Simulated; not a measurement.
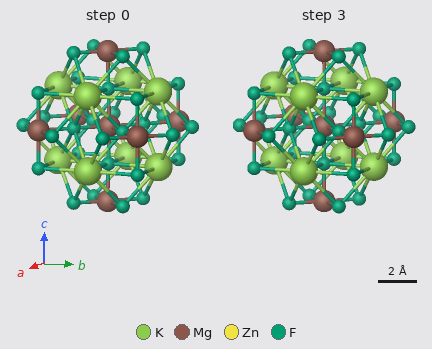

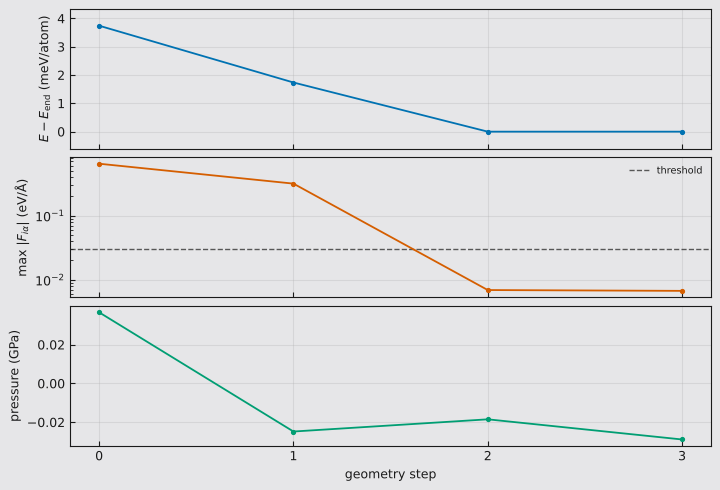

First and last geometry of a relaxation of crystalline K8Mg6Zn2F24 (a generated structure, set up in P1), with the history of the run. The picture is a ball-and-stick view of the atoms within 5.0 Å of the atom that moves most (axes of the conventional cell (2 times the calculation's cell)), seen slightly off an axis. Lengths and directions refer to the drawn axes.

Level of theory: DFT, PBEsol, PAW, plane waves. (plane-wave cutoff 420 eV; k-point mesh 1 × 1 × 1; mesh shifted by (0.25, 0.25, 0.25); no spin polarisation; cell relaxed at fixed shape; force threshold 0.03 eV/Å; at most 80 steps)

Question: Read the history and describe the run.

Answer: It converged. The atom that moves furthest relative to the cell is a Mg atom (0.061 Å along [1 −3 −1]). Largest moves by element: Mg 0.061 Å, F 0.049 Å, K 0.047 Å, Zn 0.028 Å. The drawn cell changes as follows: a = b 11.342 → 11.337 Å (0.0 %), c 8.020 → 8.016 Å (0.0 %); the volume changes by −0.1 %. Among the contacts that change: F–Mg 1.948 → 2.003 Å, F–K 2.890 → 2.839 Å, F–K 2.784 → 2.830 Å, F–K 2.875 → 2.833 Å. Among the angles between lasting bonds that change: F–Mg–F 176.1° → 180.0°, F–Mg–F 177.3° → 180.0°, Mg–F–Mg 177.4° → 179.7°. The space group (tolerance 0.01 Å) goes from P1 (No. 1) to P4/mmm (No. 123). Over 3 geometry steps the energy falls by 3.7 meV per atom. Largest force component: 0.65 eV/Å at the start, 0.0067 eV/Å at the end. The pressure goes from 0.04 to −0.03 GPa. Cost: 17 s on 7 threads of Arm Neoverse-V2, peak memory 1.1 GiB.
